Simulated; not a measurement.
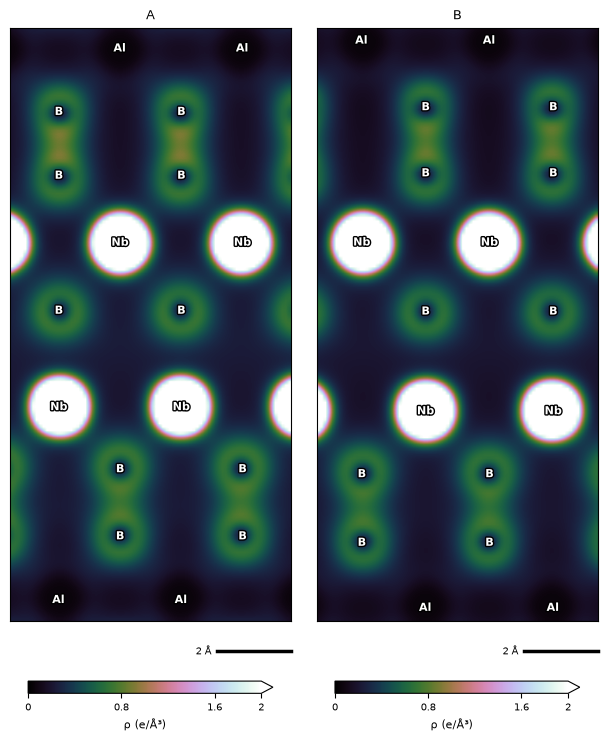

Nb2AlB5. The valence charge density (pseudo) of two cells that differ in size and shape, on the (001) plane of each (indices in the axes of the calculation cell), at one length scale and on one colour scale; one has 9.6 and the other 10.5 Å³ an atom.

Space group Cmcm; a generated structure, not necessarily the stable one.

All numbers below come from DFT PBE, scalar-relativistic, plane waves, PAW.

The density is the valence pseudo-density of a PAW calculation; it isn't the true density close to the nuclei.

The larger cell:

```
Al Nb B
1.0
     3.45779    0.00000    0.00000
     1.72889   15.37047    0.00000
     0.00000    0.00000    3.16620
Al Nb B
2 4 10
Direct
  0.54480 0.91040 0.25000
  0.45520 0.08960 0.75000
  0.36688 0.26624 0.25000
  0.63312 0.73376 0.75000
  0.28189 0.43622 0.75000
  0.71811 0.56378 0.25000
  0.01414 0.97172 0.75000
  0.07244 0.85513 0.75000
  0.10192 0.79615 0.25000
  0.16241 0.67517 0.25000
  0.19425 0.61150 0.75000
  0.89808 0.20385 0.75000
  0.83759 0.32483 0.75000
  0.98586 0.02828 0.25000
  0.92756 0.14487 0.25000
  0.80575 0.38850 0.25000
```

The smaller cell: a = 3.318 Å, b = 15.036 Å, c = 3.085 Å, α = 90.00°, β = 90.00°, γ = 83.66°.

### Which panel shows the smaller cell, and what does the compression change?

Panel A is the smaller cell, by 9 % in volume. From the larger cell to the smaller, the shortest Al–B contact goes from 2.46 to 2.39 Å, and the density at its midpoint from 0.27 to 0.3 e/Å³; Nb–B goes from 2.43 to 2.37 Å, and the density at its midpoint from 0.39 to 0.44 e/Å³; B–B goes from 1.79 to 1.73 Å, and the density at its midpoint from 0.79 to 0.87 e/Å³; the pressure goes from −19 to 0.0 GPa.

Wall times with 16 atoms in the input: PBE cell relaxation, 6.5 min; PBE fixed-volume relaxation, 7.6 min. They ran on one thread of Intel Xeon 6975P-C (Granite Rapids). Launch command: `dft run input.yaml --threads 1 --pin off --max-ram 2560MiB --backend cpu --events-out ev --progress --plain --runs-dir out`. This isn't a like-for-like benchmark. The hosts were shared, so the times are rough. The program was a development build.
